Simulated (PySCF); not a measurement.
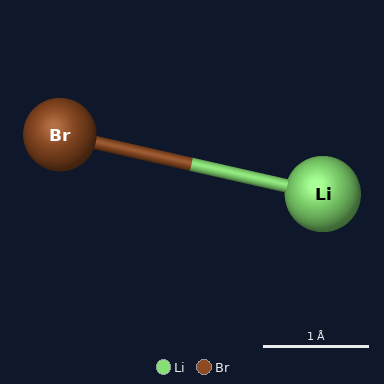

A diatomic species, drawn at its PBE/3-21G (UKS) bond length. The species has charge +1 and is a spin doublet. Singly occupied orbitals: π↑. Program: PySCF 2.14.0; non-relativistic.

Give the equilibrium distance, the harmonic wavenumber and the dissociation energy to ground-configuration atoms with CAM-B3LYP/3-21G (UKS); CCSD(T)/3-21G (UHF); CCSD/3-21G (UHF); HF/3-21G (UHF); PBE/3-21G (UKS); PBE0/3-21G (UKS); PBEsol/3-21G (UKS); SCS-MP2/3-21G (UHF); r2SCAN/3-21G (UKS).

The species is LiBr⁺.

```
                level  r_e (Å)  ω_e (cm⁻¹)  D_e (eV)
CAM-B3LYP/3-21G (UKS)    2.573         323      0.78
  CCSD(T)/3-21G (UHF)    2.631         310      0.71
     CCSD/3-21G (UHF)    2.632         309      0.70
       HF/3-21G (UHF)    2.642         296      0.61
      PBE/3-21G (UKS)    2.599         313      0.78
     PBE0/3-21G (UKS)    2.602         311      0.71
   PBEsol/3-21G (UKS)    2.599         312      0.77
  SCS-MP2/3-21G (UHF)    2.632         307      0.69
   r2SCAN/3-21G (UKS)    2.632         296      0.64
```
